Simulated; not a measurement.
# quartet CN at 6 levels

Wanted: a comparison of 6 runs (UHF/3-21G, UHF/6-31G, U-wB97X/3-21G, UBCCD(T)/3-21G, UBCCD(T)/6-31G, UCCSD(T)/3-21G) of quartet CN. 

The results are computed with an electronic-structure code.

## (1) Starting point

The species is CN (2 atoms), meant as a quartet with charge 0. SMILES of the parent species: `[C]#N`. Geometry: relaxed at PBE0-D4/def2-TZVP. That shape belongs to the parent species and isn't relaxed for this state.

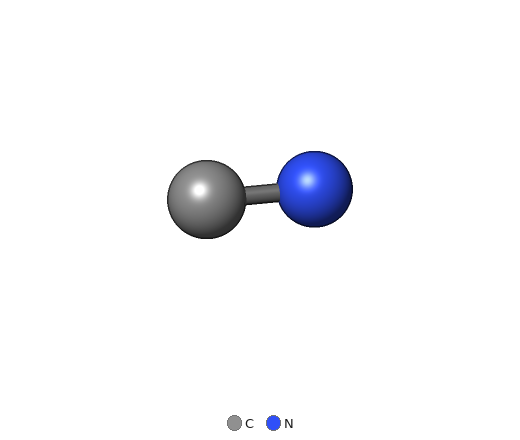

The structure, seen from a chosen angle (carbon grey, nitrogen blue).

## (2) The energy at UHF/3-21G (run 1)

File molecule.yaml:

```yaml
crystal:
  periodic: [false, false, false]
  atoms:
    - {symbol: C, position_ang: [0.495600, -0.160400, 0.255200]}
    - {symbol: "N", position_ang: [-0.495600, 0.160400, -0.255200]}
basis:
  gaussian: {orbitals: 3-21G.json}
magnetization: {spin_polarized: true, initial_magnetization: 3}
hamiltonian: {xc: hf}
accuracy: high
```

The basis set 3-21G is read from a file made from the Basis Set Exchange's data (not shown).

On the command line:

```sh
$ dft run molecule.yaml --threads 1 --pin off --max-ram 2610MiB --events-out events.jsonl --progress --plain --runs-dir runs
```

The log of the run:

```text
Warning: RAYON_NUM_THREADS=1 ignored (pool sized by the plan → 1); use --threads N
Functional definition: HF
  name "HF"
  exchange = exact_x
  correlation = 0
394 factors; integrals over basis functions are off by at most 4.9e-9 eV
mean field evaluation 1: about -2487.3640 eV, gradient 8.6e0 eV
mean field evaluation 2: about -2487.3703 eV, gradient 8.6e0 eV
mean field evaluation 4: about -2488.0819 eV, gradient 2.2e0 eV
mean field evaluation 8: about -2488.5092 eV, gradient 7.9e-1 eV
mean field evaluation 16: about -2488.5305 eV, gradient 2.1e-2 eV
mean field evaluation 32: about -2489.6208 eV, gradient 5.2e-2 eV
mean field evaluation 64: about -2487.1002 eV, gradient 9.9e0 eV
mean field evaluation 96: about -2487.9042 eV, gradient 3.0e0 eV
mean field evaluation 128: about -2488.5305 eV, gradient 3.2e-2 eV
mean field -2489.62033351 eV, -91.4918597314 hartree, gradient 3.0e-8 eV, S^2 3.855818; 4 other end points of the search recorded, 0 dependent functions left out
reference -2489.62033351 eV, -91.4918597314 hartree; 8, 5 occupied and 10, 13 virtual orbitals, 394 factors
Total energy: -2489.62033351 eV, -91.4918597314 hartree
```

Run time: 0.2 s. Hardware: 1 thread of Intel Xeon Platinum 8375C at 2.90GHz (Ice Lake), shared host.

## (3) A single-point energy at UHF/6-31G (run 2)

File molecule.yaml:

```yaml
crystal:
  periodic: [false, false, false]
  atoms:
    - {symbol: C, position_ang: [0.495600, -0.160400, 0.255200]}
    - {symbol: N, position_ang: [-0.495600, 0.160400, -0.255200]}
basis:
  gaussian: {orbitals: 6-31G}
magnetization: {spin_polarized: true, initial_magnetization: 3}
hamiltonian: {xc: hf}
accuracy: high
```

On the command line:

```sh
$ dft run molecule.yaml --threads 1 --pin off --max-ram 2610MiB --events-out events.jsonl --progress --plain --runs-dir runs
```

The log of the run:

```text
Warning: RAYON_NUM_THREADS=1 ignored (pool sized by the plan → 1); use --threads N
Functional definition: HF
  name "HF"
  exchange = exact_x
  correlation = 0
414 factors; integrals over basis functions are off by at most 2.6e-9 eV
mean field evaluation 1: about -2500.4793 eV, gradient 8.8e0 eV
mean field evaluation 2: about -2500.4899 eV, gradient 8.8e0 eV
mean field evaluation 4: about -2501.2686 eV, gradient 2.6e0 eV
mean field evaluation 8: about -2501.6724 eV, gradient 1.0e0 eV
mean field evaluation 16: about -2501.7046 eV, gradient 2.2e-2 eV
mean field evaluation 32: about -2502.7807 eV, gradient 4.9e-2 eV
mean field evaluation 64: about -2497.5230 eV, gradient 6.9e0 eV
mean field evaluation 96: about -2501.2662 eV, gradient 2.6e0 eV
mean field -2502.78026791 eV, -91.9754784002 hartree, gradient 2.3e-8 eV, S^2 3.868677; 2 other end points of the search recorded, 0 dependent functions left out
reference -2502.78026791 eV, -91.9754784002 hartree; 8, 5 occupied and 10, 13 virtual orbitals, 414 factors
Total energy: -2502.78026791 eV, -91.9754784002 hartree
```

It took 0.22 s on 1 thread of Intel Xeon Platinum 8375C at 2.90GHz (Ice Lake), shared host.

Runs 3 to 5 aren't shown in full; the table further down has their settings and results.

## (4) A single-point energy at UCCSD(T)/3-21G (run 6)

File run.yaml:

```yaml
crystal:
  periodic: [false, false, false]
  atoms:
    - {symbol: C, position_ang: [0.495600, -0.160400, 0.255200]}
    - {symbol: N, position_ang: [-0.495600, 0.160400, -0.255200]}
basis:
  gaussian: {orbitals: 3-21G.json}
magnetization: {spin_polarized: true, initial_magnetization: 3}
correlation: {method: ccsd_t, frozen_orbitals: {C: 1, "N": 1}}
accuracy: high
scf: {omitted_lower_state_checks: [cluster_reference, increment]}
```

The basis set 3-21G is read from a file made from the Basis Set Exchange's data (not shown).

On the command line:

```sh
$ dft run run.yaml --threads 1 --pin off --max-ram 2610MiB --events-out events.jsonl --progress --plain --runs-dir runs
```

The log of the run:

```text
Warning: RAYON_NUM_THREADS=1 ignored (pool sized by the plan → 1); use --threads N
[... 18 lines left out ...]
2 core orbitals not correlated: weight in the atoms' cores, before any rotation towards them, 1.000 or more for the frozen orbitals, at most 0.000 for the correlated occupied ones
[... 33 lines left out ...]
Total energy: -2493.85574972 eV, -91.6475084061 hartree
Checks for a lower state left out: cluster_reference, increment
```

Wall time 0.67 s (1 thread of Intel Xeon Platinum 8375C at 2.90GHz (Ice Lake), shared host).

## (5) All runs side by side

| run | level | frozen core orbitals | energy (Eh) | ⟨S²⟩ | wall time |
| --- | --- | --- | --- | --- | --- |
| 1 | UHF/3-21G | – | -91.491860 | 3.856 | 0.2 s |
| 2 | UHF/6-31G | – | -91.975478 | 3.869 | 0.22 s |
| 3 | U-wB97X/3-21G | – | -91.914465 | 3.757 | 4.8 s |
| 4 | UBCCD(T)/3-21G | 2 | -91.646660 | 3.856 | 0.91 s |
| 5 | UBCCD(T)/6-31G | 2 | -92.129404 | 3.869 | 0.95 s |
| 6 | UCCSD(T)/3-21G | 2 | -91.647508 | 3.856 | 0.67 s |

## (6) Summary of results

```
                                          quantity         value
                               run 6: total energy  -91.64751 Eh
run 6: correlation energy (2 core orbitals frozen)    -155.6 mEh
                             run 6: (T) correction    -11.11 mEh
          run 6: ⟨S²⟩ of the reference determinant         3.856
                              run 6: T1 diagnostic         0.047
```

What this shows: Below the UHF energy at the same shape and in the same basis (3-21G): UBCCD(T) -154.8 mEh; UCCSD(T) -155.6 mEh. In run 6 the T1 diagnostic is large, so a single reference may not serve. Spin contamination of the reference: run 2 ⟨S²⟩ = 3.87, run 5 ⟨S²⟩ = 3.87, run 1 ⟨S²⟩ = 3.86, run 4 ⟨S²⟩ = 3.86, run 6 ⟨S²⟩ = 3.86. All runs together took 7.8 s, the longest 4.8 s.
